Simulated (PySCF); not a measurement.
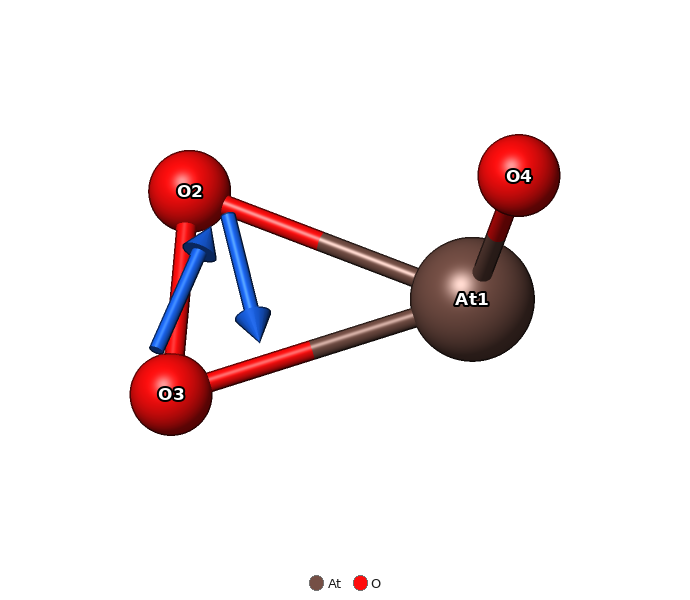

The arrows show one normal mode. Charge +1, singlet. Harmonic vibrations computed with RKS-based PBE0, At def2-TZVP with ECP60, O def2-TZVP; scalar-relativistic core potentials; density fitting (PySCF 2.14.0) at a stationary point of the same level.

Q: Describe the motion.

A: Mostly O–O stretching.

Q: At what wavenumber does it lie?

A: 939 cm⁻¹, symmetry a' in Cs, infrared intensity 16 km/mol; it is mode 6 of 6 counted from the lowest.

Cost: the PySCF run behind this (4 atoms in its input) took 53 s of wall time on 4 threads of Arm Neoverse V1. The host was shared, so the time is rough.
